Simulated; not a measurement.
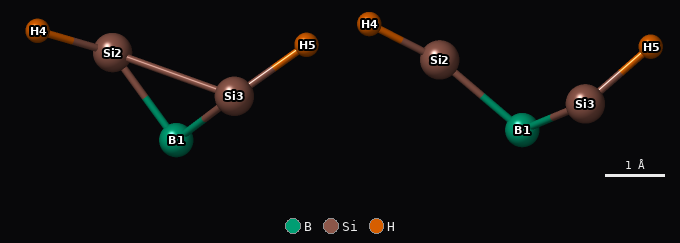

Two geometries of BSi₂H₂ (multiplicity 2), drawn at one scale. One is the start of a relaxation, the other its converged end. A ball-and-stick model, seen from a free direction.

Computed with an electronic-structure code, UKS PBE-D4/def2-SVP. (force threshold 0.03 eV/Å; at most 250 steps)

**Which of the two is the end point?**

The left one is the relaxed one. The energy falls by 7.09 kcal/mol in 7 accepted moves (8 points after the start). The largest force component goes from 2.1 to 0.0059 eV/Å. The line search rejected the trial step at point 6 of the run, counted from 0. The largest move after the best rigid fit is that of Si2, 0.28 Å. Largest moves by element: Si 0.28 Å, H 0.25 Å, B 0.20 Å. Some distances before and after: Si2–Si3 2.891 → 2.569 Å, Si2–H4 1.420 → 1.517 Å, Si3–H5 1.486 → 1.517 Å, B1–Si2 1.861 → 1.852 Å. Among the angles between lasting bonds that change: B1–Si2–H4 162.0° → 135.4°, Si2–B1–Si3 102.1° → 87.8°, B1–Si3–H5 124.7° → 135.0°.

Timing: the run behind this (5 atoms in its input) took 13 s of wall time on 2 threads of Arm Neoverse V2. Command: `dft run in.yaml --threads 2 --pin off --events-out ev --progress --plain --max-ram 4352MiB`. The host was shared, and the program was a development build.
